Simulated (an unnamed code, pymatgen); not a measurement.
# Simulating diffraction from YFeBr5

Aim: the powder lines of YFeBr5, from the structure by a short script. The structure is made up (other elements in a known structure type) and was relaxed with DFT (PBE) in that symmetry; it need not be stable.

Library: pymatgen 2026.9.24; kinematic powder neutron diffraction, constant wavelength, bound coherent scattering lengths of natural elements, Lorentz factor 1/(sin² θ cos θ), nuclear scattering alone.

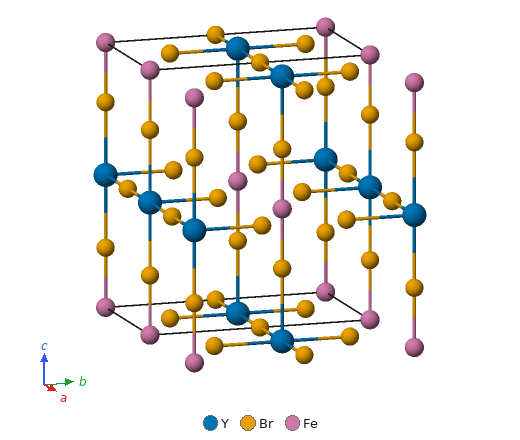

The cell (yttrium blue, bromine yellow, iron pink).

## Run 1: neutrons of λ = 1.1545 Å

sample.cif:

```cif
data_sample
_cell_length_a 5.40861
_cell_length_b 8.95813
_cell_length_c 10.45972
_cell_angle_alpha 90.0000
_cell_angle_beta 90.0000
_cell_angle_gamma 90.0000
_space_group_name_H-M_alt 'Immm'
_space_group_IT_number 71
loop_
_space_group_symop_operation_xyz
  'x,y,z'
  '-x,-y,-z'
  '-x,-y,z'
  'x,y,-z'
  'x,-y,-z'
  '-x,y,z'
  '-x,y,-z'
  'x,-y,z'
  'x+1/2,y+1/2,z+1/2'
  '-x+1/2,-y+1/2,-z+1/2'
  '-x+1/2,-y+1/2,z+1/2'
  'x+1/2,y+1/2,-z+1/2'
  'x+1/2,-y+1/2,-z+1/2'
  '-x+1/2,y+1/2,z+1/2'
  '-x+1/2,y+1/2,-z+1/2'
  'x+1/2,-y+1/2,z+1/2'
loop_
_atom_site_label
_atom_site_type_symbol
_atom_site_fract_x
_atom_site_fract_y
_atom_site_fract_z
_atom_site_occupancy
  Y1 Y 0.000000 0.000000 0.500000 1
  Br1 Br 0.500000 0.000000 0.500000 1
  Br2 Br 0.000000 0.000000 0.77469 1
  Br3 Br 0.000000 0.69176 0.500000 1
  Fe1 Fe 0.000000 0.000000 0.000000 1
```

Contents of run.py:

```python
from pymatgen.analysis.diffraction.neutron import NDCalculator
from pymatgen.core import Structure

s = Structure.from_file("sample.cif")
print(s.composition.formula, "|", len(s), "sites | density %.3f g/cm^3" % s.density)
calc = NDCalculator(wavelength=1.1545, debye_waller_factors={"Y": 0.4, "Br": 0.53, "Fe": 0.57})
pat = calc.get_pattern(s, two_theta_range=(0, 30))
print("2theta      d       I   hkl x multiplicity")
for tt, d, i, hkls in zip(pat.x, pat.d_hkls, pat.y, pat.hkls):
    if i >= 0.5:
        print("%7.3f %7.4f %7.2f  " % (tt, d, i) + " ".join("(" + " ".join(map(str, h["hkl"])) + ")x%d" % h["multiplicity"] for h in hkls))
```

```console
$ python run.py
```

```text
Y2 Fe2 Br10 | 14 sites | density 3.567 g/cm^3
2theta      d       I   hkl x multiplicity
  9.734  6.8039    1.69  (0 1 1)x4
 12.674  5.2299   87.51  (0 0 2)x2
 13.802  4.8043    2.20  (1 0 1)x4
 14.324  4.6301   82.63  (1 1 0)x4
 14.809  4.4791   79.69  (0 2 0)x2
 19.170  3.4667   13.75  (1 1 2)x8
 20.297  3.2761   96.10  (1 2 1)x8
 20.467  3.2492    4.48  (0 1 3)x4
 22.721  2.9305   11.33  (1 0 3)x4
 23.195  2.8713   19.73  (0 3 1)x4
 24.650  2.7043  100.00  (2 0 0)x2
 25.506  2.6149   84.41  (0 0 4)x2
 25.515  2.6141   92.92  (1 3 0)x4
 27.230  2.4522   19.39  (1 2 3)x8
 27.809  2.4022   36.53  (2 0 2)x4
 28.585  2.3383   10.45  (1 3 2)x8
 28.877  2.3151   42.12  (2 2 0)x4
 29.372  2.2769   29.77  (1 1 4)x8
 29.491  2.2680   29.13  (0 3 3)x4
 29.620  2.2583   33.01  (0 2 4)x4
 29.874  2.2395   39.72  (0 4 0)x2
```

Time and hardware: 1.1 s on 4 threads of Arm Neoverse V2, on a shared host, peak memory 0.17 GiB.

21 lines are printed; the strongest is 200 at 24.65° (d = 2.704 Å).

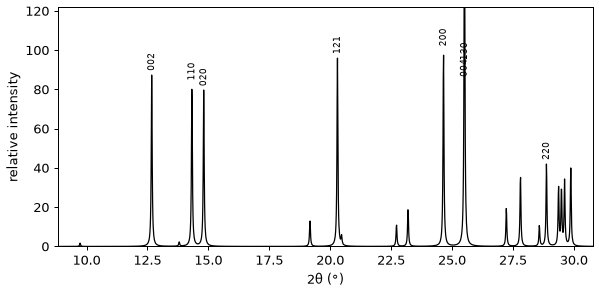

**Reading.** The cell of run 1 is orthorhombic, Immm. All indices obey h+k+l=2n, so the lattice is body-centred (I). The space group sets no further condition on zones or rows. Absences alone leave I222, I2_12_12_1, I2mm, Im2m, Imm2 and Immm; intensities must choose among them.

[Logs are printed without paths, hosts, clocks, repeated set-up lines and the standing remarks that a program may print on its own settings, such as how far it seeks lower states.]

[A formula made up here can match a known compound.]
